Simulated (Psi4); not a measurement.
Field calculation of ZnH2O

The run: field calculation of ZnH2O, SMILES [OH][ZnH]. Method and program: wB97X-3c/vDZP, RKS, core potentials vDZP, in an applied electric field, ddCOSMO solvent water (Psi4 1.11).

The geometry comes from this level: PBE0-D4/def2-TZVP.

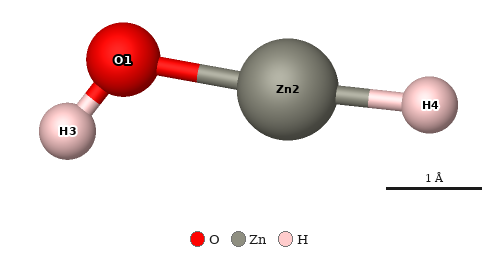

The structure as given in the input (ball-and-stick view, seen on its broad side; atoms are numbered from 1 in the order of the input). Sticks mark near contacts.

**Results in brief**

- outcome: converged
- total energy: −244.429021 hartree
- dispersion energy: −0.001692 hartree
- solvation energy: −0.039918 hartree
- basis functions: 42
- HOMO: −10.65 eV
- LUMO: 2.83 eV
- dipole moment: 2.26 D
- hardware: 1 thread of AMD EPYC (Zen 3), 192 GiB of memory available, shared host
- wall time: 12 s
- peak memory: 0.35 GiB

**Input (calc.py)**
```python
import psi4

psi4.set_memory('1600 MB')
psi4.set_num_threads(1)
psi4.core.set_output_file('run.log', False)

with open('h2ozn.xyz') as f:
    atoms = ''.join(f.readlines()[2:])
geom = psi4.geometry('0 1\n' + atoms + 'symmetry c1\nno_reorient\nno_com')

psi4.set_options({
    'reference': 'rks',
    'scf_type': 'df',
    'perturb_h': True,
    'perturb_with': 'dipole',
    'perturb_dipole': [0.002, 0.0, 0.0],
    'ddx': True,
    'ddx_model': 'cosmo',
    'ddx_solvent': 'water',
    'ddx_radii_set': 'uff',
})

e = psi4.energy('wb97x-3c')
print(f'wb97x-3c energy: {e:.10f} Eh')
for k, v in sorted(psi4.core.scalar_variables().items()):
    print(f'{k:45s} {v:18.10f}')
```

**File h2ozn.xyz**
```
4
H2OZn
O      0.383200    -0.976300     0.546000
Zn     0.072800     0.593300    -0.221100
H     -0.305200    -1.640400     0.498600
H     -0.095300     1.963200    -0.843900
```

Command:
```bash
python calc.py
```

**Log**
```
PCM or DDX continuum solvation does not make use of molecular symmetry: further calculations in C1 point group.

   => Loading Basis Set <=

    Name: VDZP
    Role: ORBITAL
    Keyword: BASIS

    !!!  WARNING: ECP capability is in beta. Please check occupations closely.  !!!

   => WB97X3C: Empirical Dispersion <=

        a1 =       0.246400
        a2 =       4.737000
       alp =      16.000000
        s6 =       1.000000
        s8 =       0.000000
        s9 =       1.000000
        ga =       3.000000
        gc =       2.000000
        wf =       6.000000

         ---------------------------------------------------------
                                   SCF
                              RKS Reference
                        1 Threads,   1525 MiB Core
         ---------------------------------------------------------

  ==> Geometry <==

    Molecular point group: c1
    Full point group: C1

    Geometry (in Angstrom), charge = 0, multiplicity = 1:

       Center              X                  Y                   Z               Mass
    ------------   -----------------  -----------------  -----------------  -----------------
         O            0.383200000000    -0.976300000000     0.546000000000    15.994914619570
         ZN           0.072800000000     0.593300000000    -0.221100000000    63.929142010000
         H           -0.305200000000    -1.640400000000     0.498600000000     1.007825032230
         H           -0.095300000000     1.963200000000    -0.843900000000     1.007825032230

  Running in c1 symmetry.

  Rotational constants: A =      5.91995  B =      0.31715  C =      0.30106 [cm^-1]
  Rotational constants: A = 177475.77359  B =   9507.83609  C =   9025.58863 [MHz]
  Nuclear repulsion =   51.661307912211562

  Charge       = 0
  Multiplicity = 1
  Electrons    = 28
  Nalpha       = 14
  Nbeta        = 14

  ==> Algorithm <==

  SCF Algorithm Type is DF.
  DIIS enabled.
  MOM disabled.
  Fractional occupation disabled.
  Guess Type is SAD.
  Energy threshold   = 1.00e-06
  Density threshold  = 1.00e-06
  Integral threshold = 1.00e-12

  ==> Primary Basis <==

  Basis Set: VDZP
    Blend: VDZP
    Number of shells: 18
    Number of basis functions: 42
    Number of Cartesian functions: 45
    Spherical Harmonics?: true
    Max angular momentum: 2

  Core potential: VDZP
    Number of shells: 9
    Number of ECP primitives: 17
    Number of ECP core electrons: 12
    Max angular momentum: 4

  ==> DFT Potential <==

   => LibXC <=

    Version 7.1.2

   => Composite Functional: WB97X3C <=

    Deriv               =              1
    GGA                 =           TRUE
    Meta                =          FALSE

    Exchange Hybrid     =           TRUE
    MP2 Hybrid          =          FALSE

   => Exchange-Correlation Functionals <=

    1.0000   wB97X-V range-separated functional

   => Exact (HF) Exchange <=

    0.8330            HF,LR [omega = 0.3000]
    0.1670               HF

   => LibXC Density Thresholds  <==

    XC_HYB_GGA_XC_WB97X_V:  1.00E-14

   => Molecular Quadrature <=

    Radial Scheme          =       TREUTLER
    Pruning Scheme         =           NONE
    Nuclear Scheme         =       TREUTLER

    Blocking Scheme        =         OCTREE
    BS radius alpha        =              1
    Pruning alpha          =              1
    Radial Points          =             75
    Spherical Points       =            302
    Total Points           =          87394
    Total Blocks           =            722
    Max Points             =            256
    Max Functions          =             42
    Weights Tolerance      =       1.00E-15

   => Loading Basis Set <=

    Name: (VDZP AUX)
    Role: JKFIT
    Keyword: DF_BASIS_SCF

  +----------------------------------------------------------------+
  |                                                                |
  |                        888      888 Y8b    d8Y                 |
  |                        888      888  Y8b  d8Y                  |
  |                        888      888   Y8888Y                   |
  |                    .d88888  .d88888    Y88Y                    |
  |                   d88  888 d88  888    d88b                    |
  |                   888  888 888  888   d8888b                   |
  |                   Y88b 888 Y88b 888  d8Y  Y8b                  |
  |                     Y88888   Y88888 d8Y    Y8b                 |
  |                                                                |
  |                              |
  |                         Version: 0.7.0                         |
  |                                                                |
  +----------------------------------------------------------------+
    enable_fmm              = True
    eta                     = 0.1
    fmm_local_lmax          = 6
    fmm_multipole_lmax      = 9
    incore                  = False
    jacobi_n_diis           = 20
    lmax                    = 9
    logfile                 =
    maxiter                 = 100
    n_lebedev               = 302
    n_proc                  = 1
    shift                   = -1.0
    solvent_kappa           = 0.0
    solvent_epsilon         = 78.3553
    solvent_epsilon_optical = 1.776
    tol                     = 1e-08

    DDX numerical integration setup:

    dft_block_scheme     = ATOMIC
    dft_nuclear_scheme   = BECKE
    dft_pruning_scheme   = ROBUST
    dft_radial_points    = 35
    dft_radial_scheme    = BECKE
    dft_spherical_points = 110

    Cavity sphere setup (in Angstrom):

    Charge       X            Y            Z          Radius
    ------   ----------   ----------   ----------   ----------
      6.00     0.383200    -0.976300     0.546000     1.925000
     20.00     0.072800     0.593300    -0.221100     1.519650
      1.00    -0.305200    -1.640400     0.498600     1.587300
      1.00    -0.095300     1.963200    -0.843900     1.587300

    Cavity sphere setup (in Bohr):

    Charge       X            Y            Z          Radius
    ------   ----------   ----------   ----------   ----------
      6.00     0.724143    -1.844940     1.031790     3.637723
     20.00     0.137572     1.121175    -0.417818     2.871722
      1.00    -0.576744    -3.099907     0.942217     2.999562
      1.00    -0.180091     3.709910    -1.594740     2.999562

  ==> Integral Setup <==

  DFHelper Memory: AOs need 0.016 GiB; user supplied 1.019 GiB.
  SCF_SUBTYPE=INCORE selected. In-core MEM_DF algorithm will be used.
  Using in-core AOs.

  ==> MemDFJK: Density-Fitted J/K Matrices <==

    J tasked:                   Yes
    K tasked:                   Yes
    wK tasked:                  Yes
    Omega:                3.000E-01
    Memory [MiB]:              1043
    Algorithm:                 Core
    Schwarz Cutoff:           1E-12
    Mask sparsity (%):       0.0000
    Fitting Condition:        1E-10

   => Auxiliary Basis Set <=

  Basis Set: (VDZP AUX)
    Blend: DEF2-UNIVERSAL-JKFIT
    Number of shells: 95
    Number of basis functions: 377
    Number of Cartesian functions: 510
    Spherical Harmonics?: true
    Max angular momentum: 6

  Cached 100.0% of DFT collocation blocks in 0.098 [GiB].

  Perturbing V by 0.002000 mu(x).
  Minimum eigenvalue in the overlap matrix is 2.0573254235E-02.
  Reciprocal condition number of the overlap matrix is 5.5529888156E-03.
    Using symmetric orthogonalization.

  ==> Pre-Iterations <==

  SCF Guess: Superposition of Atomic Densities via on-the-fly atomic UHF (no occupation information).

   -------------------------
    Irrep   Nso     Nmo
   -------------------------
     A         42      42
   -------------------------
    Total      42      42
   -------------------------

  ==> Iterations <==

                           Total Energy        Delta E     RMS |[F,P]|

   @DF-RKS iter SAD:  -239.96622351428110   -2.39966e+02   0.00000e+00
   @DF-RKS iter   1:  -243.75957901889799   -3.79336e+00   3.39362e-02 DIIS/ADIIS
   @DF-RKS iter   2:  -243.24574817419617    5.13831e-01   4.54502e-02 DIIS/ADIIS
   @DF-RKS iter   3:  -244.42477927393909   -1.17903e+00   3.36695e-03 DIIS/ADIIS
   @DF-RKS iter   4:  -244.42662736603842   -1.84809e-03   2.15015e-03 DIIS/ADIIS
   @DF-RKS iter   5:  -244.42897475506533   -2.34739e-03   1.12034e-04 DIIS/ADIIS
   @DF-RKS iter   6:  -244.42901796389887   -4.32088e-05   4.04019e-05 DIIS
   @DF-RKS iter   7:  -244.42902073339357   -2.76949e-06   9.96539e-06 DIIS
   @DF-RKS iter   8:  -244.42902092525597   -1.91862e-07   1.67464e-06 DIIS
   @DF-RKS iter   9:  -244.42902093733204   -1.20761e-08   3.97519e-07 DIIS
  Energy and wave function converged.

  ==> Post-Iterations <==

   Electrons on quadrature grid:
      Ntotal   =   27.9999975128 ; deviation = -2.487e-06

    Orbital Energies [Eh]
    ---------------------

    Doubly Occupied:

       1A     -5.104648     2A     -3.362685     3A     -3.361925
       4A     -3.357680     5A     -1.051315     6A     -0.628595
       7A     -0.591808     8A     -0.588784     9A     -0.584985
      10A     -0.584723    11A     -0.519235    12A     -0.419265
      13A     -0.402831    14A     -0.391498

    Virtual:

      15A      0.103894    16A      0.167626    17A      0.176461
      18A      0.193046    19A      0.324781    20A      0.543303
      21A      0.619818    22A      0.648333    23A      0.688557
      24A      0.794914    25A      1.012595    26A      1.028680
      27A      1.123947    28A      1.130504    29A      1.383755
      30A      1.619232    31A      1.844411    32A      1.961924
      33A      2.166006    34A      2.358027    35A      2.394200
      36A      2.486266    37A      2.516361    38A      2.799408
      39A      2.827058    40A      3.017638    41A      3.536313
      42A     93.933759

    Final Occupation by Irrep:
              A
    DOCC [    14 ]
    NA   [    14 ]
    NB   [    14 ]

  @DF-RKS Final Energy:  -244.42902093733204

   => Energetics <=

    Nuclear Repulsion Energy =             51.6613079122115622
    One-Electron Energy =                -537.3334246805673047
    Two-Electron Energy =                 258.8491071910215169
    DFT Exchange-Correlation Energy =     -17.5644008680498800
    Empirical Dispersion Energy =          -0.0016920907309957
    VV10 Nonlocal Energy =                  0.0000000000000000
    DD Solvation Energy =                 -0.0399184012169037
    Total Energy =                       -244.4290209373320124

Computation Completed

Properties will be evaluated at   0.000000,   0.000000,   0.000000 [a0]

Properties computed using the SCF density matrix

 Multipole Moments:

 ------------------------------------------------------------------------------------
     Multipole            Electronic (a.u.)      Nuclear  (a.u.)        Total (a.u.)
 ------------------------------------------------------------------------------------

 L = 1.  Multiply by 2.5417464519 to convert [e a0] to [Debye]
 Dipole X            :         -7.0779073            6.3394642           -0.7384430
 Dipole Y            :        -11.7370415           11.9638561            0.2268146
 Dipole Z            :          2.3816269           -2.8181486           -0.4365216
 Magnitude           :                                                    0.8872959

 ------------------------------------------------------------------------------------

	total time  =         10 seconds =       0.17 minutes
```

**Standard output**
```
wb97x-3c energy: -244.4290209373 Eh
CURRENT ENERGY                                   -244.4290209373
CURRENT REFERENCE ENERGY                         -244.4290209373
DD SOLVATION ENERGY                                -0.0399184012
DFT FUNCTIONAL TOTAL ENERGY                      -244.3874104454
DFT TOTAL ENERGY                                 -244.3891025361
DFT VV10 ENERGY                                     0.0000000000
DFT XC ENERGY                                     -17.5644008680
DISPERSION CORRECTION ENERGY                       -0.0016920907
GRID ELECTRONS ALPHA                               13.9999987564
GRID ELECTRONS BETA                                13.9999987564
GRID ELECTRONS TOTAL                               27.9999975128
NUCLEAR REPULSION ENERGY                           51.6613079122
ONE-ELECTRON ENERGY                              -537.3334246806
PCM POLARIZATION ENERGY                             0.0000000000
PE ENERGY                                           0.0000000000
SCF ITERATION ENERGY                             -244.4290209373
SCF ITERATIONS                                      9.0000000000
SCF TOTAL ENERGY                                 -244.4290209373
TWO-ELECTRON ENERGY                               258.8491071910
WB97X3C DISPERSION CORRECTION ENERGY               -0.0016920907
XC GRID RADIAL POINTS                              75.0000000000
XC GRID SPHERICAL POINTS                          302.0000000000
XC GRID TOTAL POINTS                            87394.0000000000
```

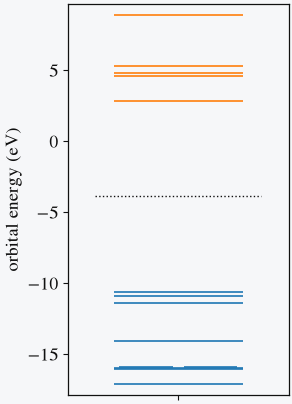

Orbital energies near the frontier; the dotted line parts filled from empty levels, and levels within 0.02 eV of each other stand side by side. Highest filled −10.65 eV, lowest empty 2.83 eV, 13.48 eV apart.
